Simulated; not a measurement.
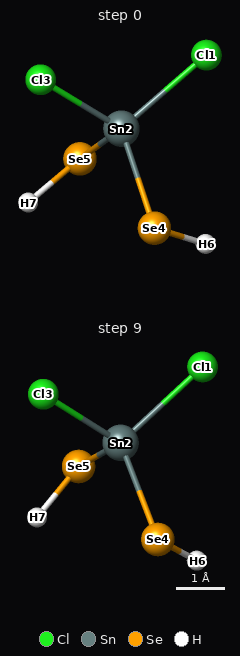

The structure of SnH2Se2Cl2 (coarse preliminary run) before (top) and after (bottom) a relaxation, at one scale.

A ball-and-stick model, seen at a tilt.

The start comes from a force field.

Theory: RKS PBE-D4/def2-SVP. Set-up: force threshold 0.03 eV/Å; at most 200 steps.

Describe what moved and what it gained.

The atom that moves furthest after the best rigid fit is H7 (0.22 Å). By element the largest moves are H 0.22 Å, Cl 0.17 Å, Se 0.14 Å, Sn 0.03 Å. Among the contacts that change: Se4–H6 1.572 → 1.488 Å, Se5–H7 1.563 → 1.488 Å, Sn2–Se4 2.505 → 2.547 Å, Sn2–Cl3 2.325 → 2.366 Å. Among the angles between lasting bonds that change: Se4–Sn2–Se5 108.9° → 115.5°, Cl1–Sn2–Se5 109.3° → 104.3°, Cl3–Sn2–Se4 108.5° → 104.2°. Over 9 geometry steps the energy falls by 17.4 kJ/mol. The largest force component goes from 1.2 to 0.0076 eV/Å. The forces were under the threshold at step 5 (counted from 0), but the run went on from there. Cost: 19 s on 4 threads of Arm Neoverse V2 (shared host).
